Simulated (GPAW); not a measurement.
# MnO₂: crystal density minus free atoms

MnO₂ (space group P4₂/mnm, No. 136), with a = 4.469 Å and c = 2.896 Å. The map shows the electron density less that of free, spherical, neutral atoms set at the same places, in a plane through a Mn atom and its nearest O neighbour. It comes from a density by PBE in GPAW (a 550 eV cutoff and 4 × 4 × 7 k-points). The cell and the atoms were relaxed with PBE first. The run is spin-polarised and started ferromagnetic. Red marks more electrons than in the free atoms, blue fewer; grey discs hide the 0.65 Å about each nucleus in or near the plane.

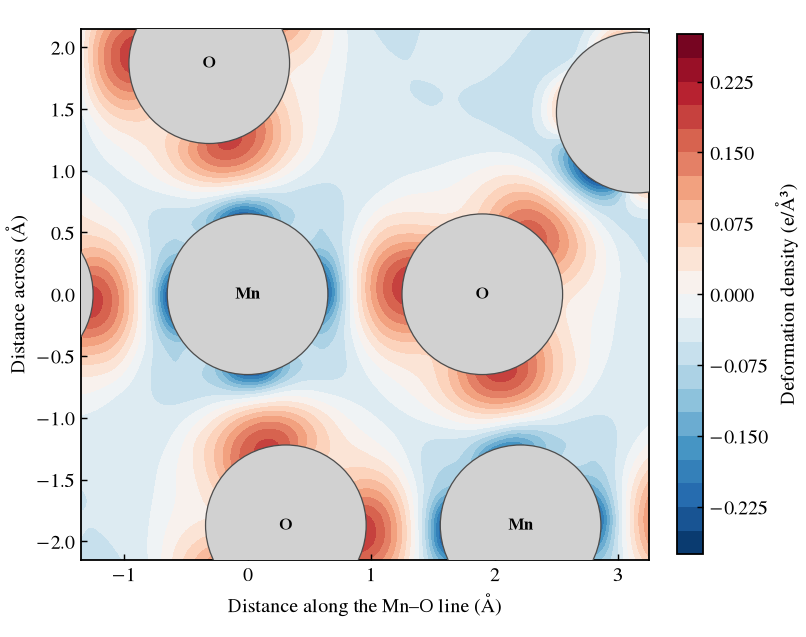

**Does electron density gather or thin out halfway between Mn and O?** It gathers: the map stands at 0.082 e/Å³ there.

**How far apart are Mn and O?** 1.90 Å, read along the horizontal axis.

**What would the map show for atoms that didn't interact?** Zero everywhere, since the free atoms' density is taken off.

Such a ridge between two nuclei is what a covalent bond looks like: electrons are shared there. Summed over the region nearest to each atom, the charges are O −0.17 e and Mn +0.34 e (positive: electrons lost).

Unless a measurement is named, the values are calculated.

Run time: 30 s on 4 MPI ranks of Arm Neoverse V1, shared host (GPAW, SCF and density, PBE, spin-polarised, MnO2, 6 atoms, k-mesh 7×4×4, cutoff 550 eV).
